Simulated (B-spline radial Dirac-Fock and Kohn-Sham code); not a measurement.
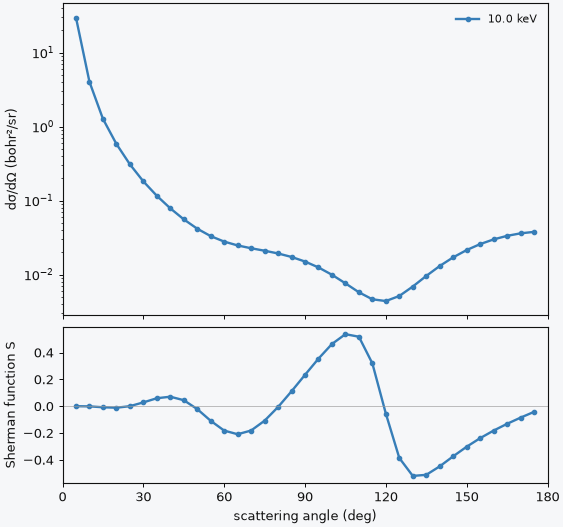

Fig. 1. Differential cross section for elastic electron scattering and the Sherman function against angle at 10.0 keV, computed at the marked angles. System: atomic Ds. Computed with a B-spline radial atomic code: Dirac partial waves in the static Dirac–Fock field with Furness–McCarthy exchange, no polarisation or absorption.

At 10.0 keV the cross section is 29.7 bohr²/sr at 5°, 0.015 at 90° and 0.038 at 175°, with a minimum near 120°; among the marked angles the Sherman function is largest in size at 105° (0.54), though it can peak far more sharply between them at a deep minimum; the integral is 3.92 bohr².
